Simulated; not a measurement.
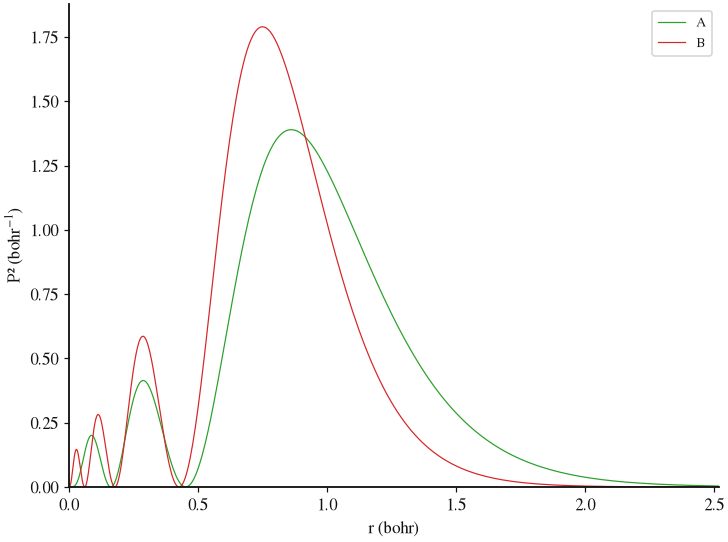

The actinium ion Ac³⁺; electrons: [Rn]. Method: scalar-relativistic Kohn-Sham, Slater X-alpha with alpha = 0.565, spin-polarised, spherical densities, point nucleus; computed with the in-house radial solver.

```
Z 89
configuration [Rn]
relativity scalar-relativistic
functional xalpha 0.565
spin polarised
nucleus point
c 137.035999084
```

The plot shows the radial probability densities P² of 5p and 5d.

Which curve belongs to which orbital?

A is 5d; B is 5p. 5p: outer maximum at 0.751 bohr, ⟨r⟩ = 0.808 bohr, 3 nodes, eigenvalue −191.0 eV; 5d: outer maximum at 0.862 bohr, ⟨r⟩ = 0.968 bohr, 2 nodes, eigenvalue −96.8 eV.

Timing: the run behind this took 0.31 s of wall time on one thread (processor not recorded).
